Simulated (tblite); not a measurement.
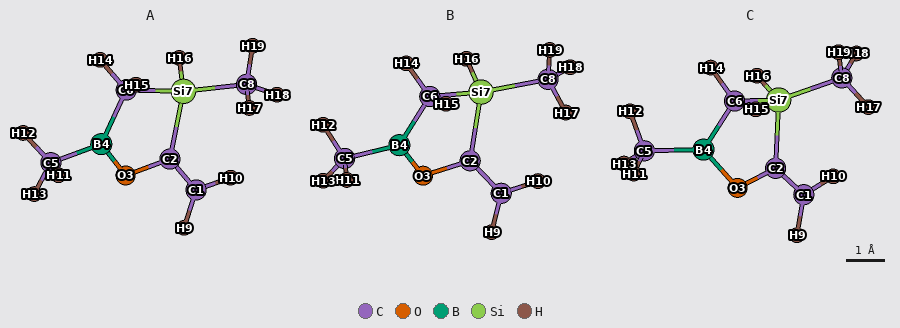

3 geometries from one relaxation of C5H11BOSi, in shuffled order. Style: ball-and-stick. Shown at a tilt.

Level of theory: GFN2-xTB geometry optimisation, gas phase (tblite). 

Q: Put them in the order of the run, from the start to the converged end.

A: C, B, A. They are steps 0, 56, 119, at +23.3 kcal/mol, +1.14 kcal/mol relative to the last. H18 moves most after the best rigid fit: 1.31 Å. By element the largest moves are H 1.31 Å, O 0.67 Å, C 0.56 Å, Si 0.28 Å, B 0.23 Å. Among the contacts that change: O3–B4 1.455 → 1.344 Å, Si7–C8 1.841 → 1.899 Å, C2–Si7 1.851 → 1.907 Å, C5–H12 1.129 → 1.087 Å. Among the angles between lasting bonds that change: O3–B4–C5 130.6° → 118.8°, H14–C6–H15 115.1° → 105.4°, B4–C6–Si7 95.1° → 102.8°. Among other motions, torsion angles change about Si7–C8 by about 45°, O3–B4 by about 40°, B4–C6 by about 40°. Over 119 geometry steps the energy falls by 23.3 kcal/mol.

Cost: the GFN2-xTB geometry optimisation behind this (19 atoms in its input) took 1.6 s (wall time) on one thread of Arm Neoverse N1, with a peak memory of 0.18 GiB. The host was shared with other jobs, which can slow a run.
